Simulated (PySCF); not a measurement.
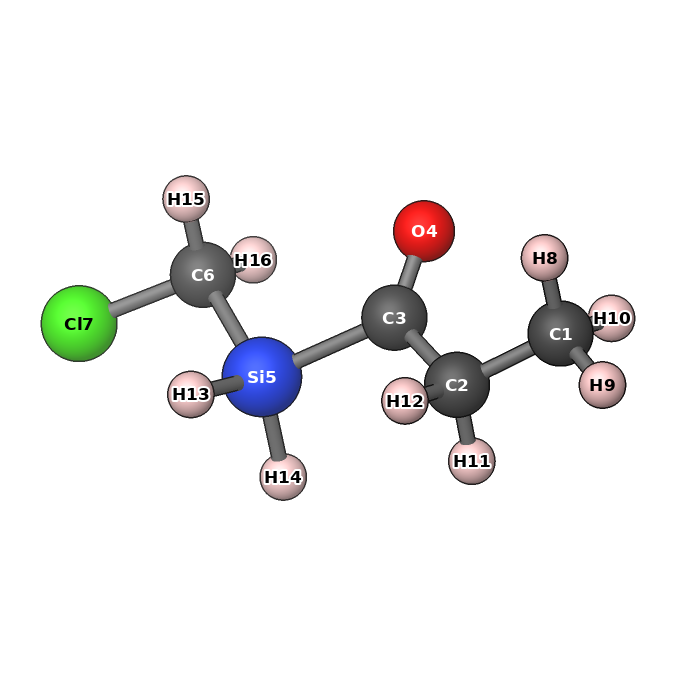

Computed geometry: GFN2-xTB optimisation. No frequency run is at hand to confirm it as a minimum. Method: B3LYP/pcJ-1 indirect spin-spin coupling, non-relativistic, gas phase (PySCF 2.14.0). Isotopes: 13C, 1H, 17O, 29Si.

Give the spin–spin coupling constants of these pairs, with the number of bonds between them: C3/Si5, Si5/C6, Si5/H14, C2/Si5, O4/Si5, Si5/H16, Si5/H12, Si5/H11.

```
    pair  bonds apart  J (Hz)
 C3, Si5            1   −57.1
 Si5, C6            1   −59.3
Si5, H14            1  −219.5
 C2, Si5            2   −25.9
 O4, Si5            2     7.1
Si5, H16            2     2.5
Si5, H12            3     0.6
Si5, H11            3     0.6
```

The geometry is semi-empirical. Around Si such bond lengths and angles can be off by a tenth of an ångström or more and by several degrees, and values that hang on the shape move with them.

Cost: the B3LYP/pcJ-1 indirect spin-spin coupling run behind this (16 atoms in its input) needed 2.8 min of wall time on one thread of Arm Neoverse N1, with a peak memory of 1.2 GiB. The host was shared with other jobs.
